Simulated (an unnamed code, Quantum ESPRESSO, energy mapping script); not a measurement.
## Spin model of LiVS2 in the alpha-NaFeO2 structure from collinear orders

Wanted: the magnetic order of LiVS2 in the alpha-NaFeO2 structure, its couplings and an estimate of its ordering temperature, by PBE+U (3.2 eV), QE, GBRV.

Program: Quantum ESPRESSO 7.5. Level of theory: PBE with U = 3.2 eV on V d, ortho-atomic projectors; plane waves, U on orthogonalised atomic orbitals unless named otherwise, collinear spin, no spin–orbit coupling. Results are calculated unless marked as measured.

**1. The starting structure**

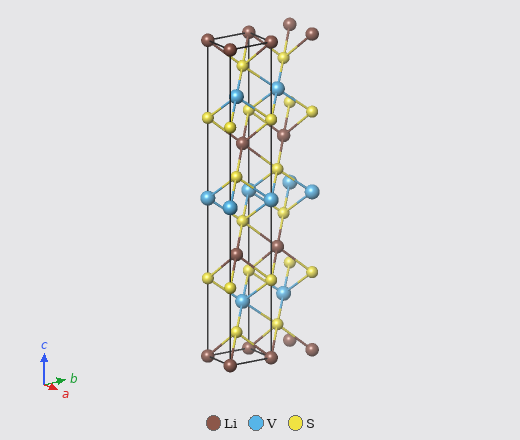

Start, viewed slightly off an axis; lithium brown, vanadium blue, sulfur yellow. 1×2×1 cells are drawn. This picture shows the conventional cell, with its axes. Bonds to atoms that aren't drawn are left out. Some periodic images of atoms are drawn too.

This cell was built for the study (alpha-NaFeO2 prototype, lattice guessed from radii), not taken from an experiment; the compound need not form in this structure.

The cell was relaxed beforehand in the unnamed code under PBEsol with U = 3.36 eV on V d, ortho-atomic projectors, D3(BJ) dispersion, from parallel moments.

The U corrects the self-interaction that lets semilocal functionals spread d and f electrons too far. Its value here is typed, not computed. These runs use Quantum ESPRESSO.

**2. Probe run**

One run in the crystal's own cell, under PBE with U = 2.56 eV on V d, ortho-atomic projectors, Quantum ESPRESSO with GBRV potentials, shows which elements keep a moment. Transition or f elements with 0.3 μB or more enter the spin model; moments induced on other atoms do not.

Contents of pw.in:

```
&control
  calculation = 'scf'
  prefix = 'pw'
  outdir = './tmp/'
  pseudo_dir = './pseudo/'
  verbosity = 'low'
/
&system
  ibrav = 0
  nat = 4
  ntyp = 3
  ecutwfc = 45
  ecutrho = 360
  nbnd = 23
  occupations = 'smearing'
  smearing = 'fd'
  degauss = 0.00367493
  nspin = 2
  starting_magnetization(1) = 0.1538
/
&electrons
  conv_thr = 1.0e-08
  electron_maxstep = 120
  mixing_beta = 0.3
  mixing_mode = 'plain'
/
ATOMIC_SPECIES
  V 50.9415 V.upf
  Li 6.9400 Li.upf
  S 32.0600 S.upf
CELL_PARAMETERS angstrom
  1.74083464 1.00505494 5.77683241
  -1.74083464 1.00505494 5.77683241
  0.00000000 -2.01015910 5.77682384
ATOMIC_POSITIONS crystal
  V 0.50000000 0.50000000 0.50000000
  Li 0.00000000 0.00000000 0.00000000
  S 0.24586224 0.24586224 0.24586224
  S 0.75413776 0.75413776 0.75413776
K_POINTS automatic
  8 8 8 0 0 0
HUBBARD {ortho-atomic}
U V-3d 2.56
```

The run is started by

```console
> OMP_NUM_THREADS=1 mpirun -n 8 pw.x -nk 8 -in pw.in > pw.out
```

What it wrote:

```text
Program PWSCF v.7.5 starts
[...]
unit-cell volume          =     409.2529 (a.u.)^3
     number of atoms/cell      =            4
[...]
number of electrons       =        28.00
     number of Kohn-Sham states=           23
     kinetic-energy cutoff     =      45.0000  Ry
     charge density cutoff     =     360.0000  Ry
     scf convergence threshold =      1.0E-08
[...]
Exchange-correlation=  SLA  PW   PBX  PBC
[...]
Hubbard projectors: ortho-atomic
     Hubbard parameters of DFT+U (Dudarev formulation) in eV:
[...]
atomic species   magnetization
[...]
4 Sym. Ops., with inversion, found
[...]
number of k points=   150  Fermi-Dirac smearing, width (Ry)=  0.0037
[...]
Number of occupied Hubbard levels =    3.0000
     Atomic wfc used for Hubbard projectors are orthogonalized
[...]
iteration #  1     ecut=    45.00 Ry     beta= 0.30
[...]
Number of occupied Hubbard levels =    2.6686
[...]
total energy              =    -207.52587024 Ry
     estimated scf accuracy    <       1.24991078 Ry
     total magnetization       =     1.88 Bohr mag/cell
     absolute magnetization    =     1.98 Bohr mag/cell
     iteration #  2     ecut=    45.00 Ry     beta= 0.30
[...]
total energy              =    -207.69645754 Ry
     estimated scf accuracy    <       1.32129560 Ry
     total magnetization       =     2.38 Bohr mag/cell
     absolute magnetization    =     3.02 Bohr mag/cell
     iteration #  3     ecut=    45.00 Ry     beta= 0.30
[...]
total energy              =    -207.88482271 Ry
     estimated scf accuracy    <       0.08388745 Ry
     total magnetization       =     2.00 Bohr mag/cell
     absolute magnetization    =     2.24 Bohr mag/cell
[...]
total energy              =    -207.90317323 Ry
     estimated scf accuracy    <       0.00030030 Ry
     total magnetization       =     2.00 Bohr mag/cell
     absolute magnetization    =     2.66 Bohr mag/cell
     iteration # 71     ecut=    45.00 Ry     beta= 0.30
[...]
total energy              =    -207.90201172 Ry
     estimated scf accuracy    <       0.00033517 Ry
     total magnetization       =     2.00 Bohr mag/cell
     absolute magnetization    =     2.66 Bohr mag/cell
     iteration # 72     ecut=    45.00 Ry     beta= 0.30
```

The job ended after 7.2 min (8 MPI ranks of Arm Neoverse V2, shared host; peak memory 1.7 GiB).

The run was stopped unfinished when the time set aside for it ran out, so what it printed is not taken as a result.

**3. Run 1 (parallel; cell A, 8 atoms)**

The parallel order is the zero of energy for this cell and mesh.

The potential files are GBRV's for PBE; pw.x takes the functional from them. The tables below number the atoms in the order of the source structure, while pw.in lists the atoms with a U first.

Contents of pw.in:

```
&control
  calculation = 'scf'
  prefix = 'pw'
  outdir = './tmp/'
  pseudo_dir = './pseudo/'
  verbosity = 'low'
/
&system
  ibrav = 0
  nat = 8
  ntyp = 3
  ecutwfc = 45
  ecutrho = 360
  nbnd = 42
  occupations = 'smearing'
  smearing = 'fd'
  degauss = 0.00367493
  nspin = 2
  starting_magnetization(1) = 0.1538
/
&electrons
  conv_thr = 2.0e-08
  electron_maxstep = 120
  mixing_beta = 0.3
  mixing_mode = 'plain'
/
ATOMIC_SPECIES
  V 50.9415 V.upf
  Li 6.9400 Li.upf
  S 32.0600 S.upf
CELL_PARAMETERS angstrom
  -3.48166928 0.00000000 0.00000000
  0.00000000 6.03042809 0.00001713
  1.74083464 -1.00505494 -5.77683241
ATOMIC_POSITIONS crystal
  V 0.25000000 0.75000000 0.50000000
  V 0.75000000 0.25000000 0.50000000
  Li 0.00000000 0.00000000 0.00000000
  Li 0.50000000 0.50000000 0.00000000
  S 0.63120664 0.87706888 0.26241329
  S 0.13120664 0.37706888 0.26241329
  S 0.86879336 0.62293112 0.73758671
  S 0.36879336 0.12293112 0.73758671
K_POINTS automatic
  7 4 7 0 0 0
HUBBARD {ortho-atomic}
U V-3d 3.2
```

What it wrote:

```text
[banner, memory and clock lines left out]
Program PWSCF v.7.5 starts
[...]
unit-cell volume          =     818.5059 (a.u.)^3
     number of atoms/cell      =            8
[...]
number of electrons       =        56.00
     number of Kohn-Sham states=           42
     kinetic-energy cutoff     =      45.0000  Ry
     charge density cutoff     =     360.0000  Ry
     scf convergence threshold =      2.0E-08
[...]
Exchange-correlation=  SLA  PW   PBX  PBC
[...]
Hubbard projectors: ortho-atomic
     Hubbard parameters of DFT+U (Dudarev formulation) in eV:
[...]
atomic species   magnetization
[...]
4 Sym. Ops., with inversion, found
[...]
number of k points=    60  Fermi-Dirac smearing, width (Ry)=  0.0037
[...]
Number of occupied Hubbard levels =    6.0000
     Atomic wfc used for Hubbard projectors are orthogonalized
[...]
iteration #  1     ecut=    45.00 Ry     beta= 0.30
[...]
Number of occupied Hubbard levels =    5.3803
[...]
total energy              =    -415.04410079 Ry
     estimated scf accuracy    <       2.35827599 Ry
     total magnetization       =     3.93 Bohr mag/cell
     absolute magnetization    =     4.17 Bohr mag/cell
     iteration #  2     ecut=    45.00 Ry     beta= 0.30
[...]
total energy              =    -415.42022036 Ry
     estimated scf accuracy    <       1.94011460 Ry
     total magnetization       =     4.70 Bohr mag/cell
     absolute magnetization    =     6.21 Bohr mag/cell
     iteration #  3     ecut=    45.00 Ry     beta= 0.30
[...]
total energy              =    -415.69482630 Ry
     estimated scf accuracy    <       0.13642571 Ry
     total magnetization       =     4.00 Bohr mag/cell
     absolute magnetization    =     4.65 Bohr mag/cell
[...]
iteration # 98     ecut=    45.00 Ry     beta= 0.30
[...]
iteration # 99     ecut=    45.00 Ry     beta= 0.30
[...]
iteration #100     ecut=    45.00 Ry     beta= 0.30
[...]
iteration #101     ecut=    45.00 Ry     beta= 0.30
[...]
iteration #102     ecut=    45.00 Ry     beta= 0.30
[...]
iteration #119     ecut=    45.00 Ry     beta= 0.30
[...]
total energy              =    -415.73510528 Ry
     estimated scf accuracy    <       0.00006462 Ry
     total magnetization       =     4.00 Bohr mag/cell
     absolute magnetization    =     5.63 Bohr mag/cell
     iteration #120     ecut=    45.00 Ry     beta= 0.30
[...]
total energy              =    -415.73415485 Ry
     estimated scf accuracy    <       0.00005282 Ry
     total magnetization       =     4.00 Bohr mag/cell
     absolute magnetization    =     5.63 Bohr mag/cell
     End of self-consistent calculation
     convergence NOT achieved after 120 iterations: stopping
```

Elapsed: 8.3 min, on 8 MPI ranks; peak memory 1.6 GiB.

The run stopped without converging, so none of its numbers is a property of the system.

**4. Order 2: parallel, cell B of 12 atoms**

The parallel order again, as the reference for this cell.

Contents of pw.in:

```
&control
  calculation = 'scf'
  prefix = 'pw'
  outdir = './tmp/'
  pseudo_dir = './pseudo/'
  verbosity = 'low'
/
&system
  ibrav = 0
  nat = 12
  ntyp = 3
  ecutwfc = 45
  ecutrho = 360
  nbnd = 62
  occupations = 'smearing'
  smearing = 'fd'
  degauss = 0.00367493
  nspin = 2
  starting_magnetization(1) = 0.1538
/
&electrons
  conv_thr = 3.0e-08
  electron_maxstep = 120
  mixing_beta = 0.3
  mixing_mode = 'plain'
/
ATOMIC_SPECIES
  V 50.9415 V.upf
  Li 6.9400 Li.upf
  S 32.0600 S.upf
CELL_PARAMETERS angstrom
  1.74083464 -3.01521404 -0.00000856
  -1.74083464 -1.00505494 -5.77683241
  6.96333856 6.03042809 0.00001713
ATOMIC_POSITIONS crystal
  V 0.83333333 0.50000000 0.66666667
  V 0.50000000 0.50000000 0.00000000
  V 0.16666667 0.50000000 0.33333333
  Li 0.00000000 0.00000000 0.00000000
  Li 0.66666667 0.00000000 0.33333333
  Li 0.33333333 0.00000000 0.66666667
  S 0.91804592 0.26241329 0.83609184
  S 0.58471259 0.26241329 0.16942518
  S 0.25137925 0.26241329 0.50275851
  S 0.74862075 0.73758671 0.49724149
  S 0.41528741 0.73758671 0.83057483
  S 0.08195408 0.73758671 0.16390816
K_POINTS automatic
  7 4 7 0 0 0
HUBBARD {ortho-atomic}
U V-3d 3.2
```

What it wrote:

```text
Program PWSCF v.7.5 starts
[...]
unit-cell volume          =    1227.7588 (a.u.)^3
     number of atoms/cell      =           12
[...]
number of electrons       =        84.00
     number of Kohn-Sham states=           62
     kinetic-energy cutoff     =      45.0000  Ry
     charge density cutoff     =     360.0000  Ry
     scf convergence threshold =      3.0E-08
[...]
Exchange-correlation=  SLA  PW   PBX  PBC
[...]
Hubbard projectors: ortho-atomic
     Hubbard parameters of DFT+U (Dudarev formulation) in eV:
[...]
atomic species   magnetization
[...]
2 Sym. Ops., with inversion, found
[...]
number of k points=    99  Fermi-Dirac smearing, width (Ry)=  0.0037
[...]
Number of occupied Hubbard levels =    9.0000
     Atomic wfc used for Hubbard projectors are orthogonalized
[...]
iteration #  1     ecut=    45.00 Ry     beta= 0.30
[...]
Number of occupied Hubbard levels =    8.0777
[...]
total energy              =    -622.57021913 Ry
     estimated scf accuracy    <       3.52555467 Ry
     total magnetization       =     5.89 Bohr mag/cell
     absolute magnetization    =     6.25 Bohr mag/cell
     iteration #  2     ecut=    45.00 Ry     beta= 0.30
[...]
total energy              =    -623.13573441 Ry
     estimated scf accuracy    <       2.86958376 Ry
     total magnetization       =     7.10 Bohr mag/cell
     absolute magnetization    =     9.31 Bohr mag/cell
     iteration #  3     ecut=    45.00 Ry     beta= 0.30
[...]
total energy              =    -623.54226984 Ry
     estimated scf accuracy    <       0.20241274 Ry
     total magnetization       =     6.00 Bohr mag/cell
     absolute magnetization    =     6.98 Bohr mag/cell
[...]
total energy              =    -623.60253565 Ry
     estimated scf accuracy    <       0.00010824 Ry
     total magnetization       =     6.00 Bohr mag/cell
     absolute magnetization    =     8.45 Bohr mag/cell
     iteration # 45     ecut=    45.00 Ry     beta= 0.30
[...]
total energy              =    -623.60253918 Ry
     estimated scf accuracy    <       0.00011777 Ry
     total magnetization       =     6.00 Bohr mag/cell
     absolute magnetization    =     8.45 Bohr mag/cell
     iteration # 46     ecut=    45.00 Ry     beta= 0.30
```

The job ended after 13 min (8 MPI ranks; peak memory 3.1 GiB).

The run was stopped unfinished when the time set aside for it ran out, so what it printed is not taken as a result.

**5. Order 3: parallel, cell C of 8 atoms**

The parallel order again, as the reference for this cell.

Contents of pw.in:

```
&control
  calculation = 'scf'
  prefix = 'pw'
  outdir = './tmp/'
  pseudo_dir = './pseudo/'
  verbosity = 'low'
/
&system
  ibrav = 0
  nat = 8
  ntyp = 3
  ecutwfc = 45
  ecutrho = 360
  nbnd = 42
  occupations = 'smearing'
  smearing = 'fd'
  degauss = 0.00367493
  nspin = 2
  starting_magnetization(1) = 0.1538
/
&electrons
  conv_thr = 2.0e-08
  electron_maxstep = 120
  mixing_beta = 0.3
  mixing_mode = 'plain'
/
ATOMIC_SPECIES
  V 50.9415 V.upf
  Li 6.9400 Li.upf
  S 32.0600 S.upf
CELL_PARAMETERS angstrom
  1.74083464 -3.01521404 -0.00000856
  3.48166928 0.00000000 0.00000000
  1.74083464 -1.00510416 11.55365625
ATOMIC_POSITIONS crystal
  V 0.75000000 0.75000000 0.75000000
  V 0.25000000 0.25000000 0.25000000
  Li 0.00000000 0.00000000 0.00000000
  Li 0.50000000 0.50000000 0.50000000
  S 0.87706888 0.87706888 0.36879336
  S 0.37706888 0.37706888 0.86879336
  S 0.62293112 0.62293112 0.13120664
  S 0.12293112 0.12293112 0.63120665
K_POINTS automatic
  8 8 8 0 0 0
HUBBARD {ortho-atomic}
U V-3d 3.2
```

What it wrote:

```text
Program PWSCF v.7.5 starts
[...]
unit-cell volume          =     818.5059 (a.u.)^3
     number of atoms/cell      =            8
[...]
number of electrons       =        56.00
     number of Kohn-Sham states=           42
     kinetic-energy cutoff     =      45.0000  Ry
     charge density cutoff     =     360.0000  Ry
     scf convergence threshold =      2.0E-08
[...]
Exchange-correlation=  SLA  PW   PBX  PBC
[...]
total energy              =    -415.76164016 Ry
     estimated scf accuracy    <       0.07333269 Ry
     total magnetization       =     4.00 Bohr mag/cell
     absolute magnetization    =     4.94 Bohr mag/cell
     iteration # 63     ecut=    45.00 Ry     beta= 0.30
[...]
total energy              =    -415.62638339 Ry
     estimated scf accuracy    <       0.07341432 Ry
     total magnetization       =     4.00 Bohr mag/cell
     absolute magnetization    =     4.96 Bohr mag/cell
     iteration # 64     ecut=    45.00 Ry     beta= 0.30
```

Run time: 13 min. Hardware: 8 MPI ranks; peak memory 2.2 GiB.

The run was stopped unfinished when the time set aside for it ran out, so what it printed is not taken as a result.

**6. Parallel start in cell D (8 atoms)**

A new cell needs its own zero of energy.

Contents of pw.in:

```
&control
  calculation = 'scf'
  prefix = 'pw'
  outdir = './tmp/'
  pseudo_dir = './pseudo/'
  verbosity = 'low'
/
&system
  ibrav = 0
  nat = 8
  ntyp = 3
  ecutwfc = 45
  ecutrho = 360
  nbnd = 42
  occupations = 'smearing'
  smearing = 'fd'
  degauss = 0.00367493
  nspin = 2
  starting_magnetization(1) = 0.1538
/
&electrons
  conv_thr = 2.0e-08
  electron_maxstep = 120
  mixing_beta = 0.3
  mixing_mode = 'plain'
/
ATOMIC_SPECIES
  V 50.9415 V.upf
  Li 6.9400 Li.upf
  S 32.0600 S.upf
CELL_PARAMETERS angstrom
  -1.74083464 3.01521404 0.00000856
  -5.22250392 -3.01521404 -0.00000856
  1.74083464 1.00505494 5.77683241
ATOMIC_POSITIONS crystal
  V 0.50000000 0.00000000 0.50000000
  V 0.00000000 0.50000000 0.50000000
  Li 0.50000000 0.50000000 0.00000000
  Li 0.00000000 0.00000000 0.00000000
  S 0.50000000 0.74586224 0.73758671
  S 0.00000000 0.24586224 0.73758671
  S 0.50000000 0.25413776 0.26241329
  S 0.00000000 0.75413776 0.26241329
K_POINTS automatic
  7 4 4 0 0 0
HUBBARD {ortho-atomic}
U V-3d 3.2
```

What it wrote:

```text
[banner, memory and clock lines left out]
Program PWSCF v.7.5 starts
[...]
unit-cell volume          =     818.5059 (a.u.)^3
     number of atoms/cell      =            8
[...]
number of electrons       =        56.00
     number of Kohn-Sham states=           42
     kinetic-energy cutoff     =      45.0000  Ry
     charge density cutoff     =     360.0000  Ry
     scf convergence threshold =      2.0E-08
[...]
estimated scf accuracy    <       0.00012487 Ry
     total magnetization       =     4.00 Bohr mag/cell
     absolute magnetization    =     5.63 Bohr mag/cell
     iteration #120     ecut=    45.00 Ry     beta= 0.30
[...]
total energy              =    -415.73520620 Ry
     estimated scf accuracy    <       0.00010764 Ry
     total magnetization       =     4.00 Bohr mag/cell
     absolute magnetization    =     5.64 Bohr mag/cell
     End of self-consistent calculation
     convergence NOT achieved after 120 iterations: stopping
```

Elapsed: 8.5 min, on 8 MPI ranks; peak memory 1.6 GiB.

No converged result was reached; the numbers in the log don't describe the system.

**7. Mapping onto a Heisenberg model**

Each energy difference is a sum of couplings weighted by the pairs that the order reverses. A few near shells are fitted to the differences by least squares. Energies are those extrapolated to zero occupation width, not the free energies F.

No pair of orders in one cell converged with its signs kept, so no coupling can be fitted.

**8. Results**

```yaml
couplings: not obtained
```

The runs did not converge or finish, so there are no energies to compare.

[Logs and program files are shortened in this print: banners, set-up blocks, solver, clock and traceback lines can be left out without a mark of their own.]

[Logs are printed without paths, hosts, clocks, repeated set-up lines and the standing remarks that a program may print on its own settings, such as how far it seeks lower states.]

[Hosts, paths, dates, database ids (printed as entryN), source tags and the programs' standing remarks are cut or masked in the printed files.]

[Where a cell is said to come from a database of computed structures, the database is the Materials Project.]
